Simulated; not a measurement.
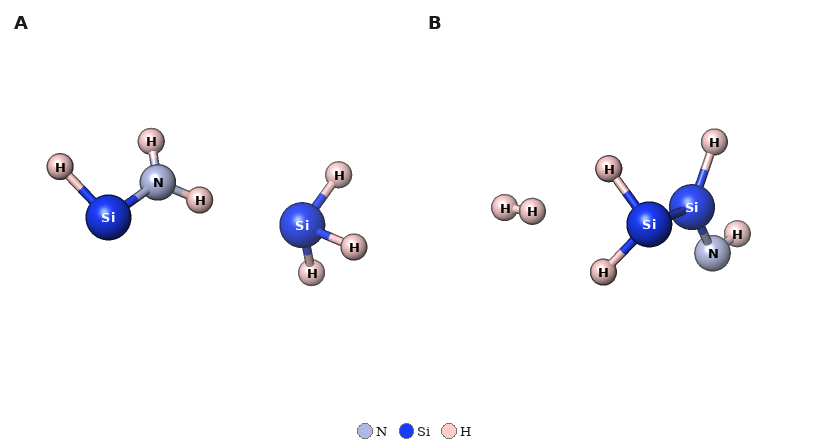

2 stationary structures of one formula. State: charge −1, singlet. Geometries: PBE0-D4/def2-TZVPD. Electronic energies: PBE0-D4/def2-TZVPPD, without zero-point energy. No frequency run is at hand to confirm each as a minimum. Each is one conformer, not always the lowest.

**Which structure is the most stable?**

A is lowest; B lies 0.155 eV above it.

Give E(B) − E(A) in eV at these levels too: RHF-CCSD(T) (frozen core)/def2-TZVPPD; r2SCAN-D4/def2-TZVPPD; PBE-D4/def2-TZVPPD; PBE0-D4/def2-TZVPPD; B3LYP-D4/def2-TZVPPD; ωB97M-V/def2-TZVPPD; PBE0-D4/def2-TZVPD.

| level | E(B) − E(A) (eV) |
| --- | --- |
| RHF-CCSD(T) (frozen core)/def2-TZVPPD | +0.186 |
| r2SCAN-D4/def2-TZVPPD | −0.003 |
| PBE-D4/def2-TZVPPD | +0.050 |
| PBE0-D4/def2-TZVPPD | +0.155 |
| B3LYP-D4/def2-TZVPPD | +0.184 |
| ωB97M-V/def2-TZVPPD | +0.286 |
| PBE0-D4/def2-TZVPD | +0.137 |

Cost: 14 timed runs behind this (inputs of 9 atoms) took 2.5 to 72 s of wall time each (median 5 s), on 2 threads of AMD EPYC 7B13. The hosts were shared, and the program was a development build.
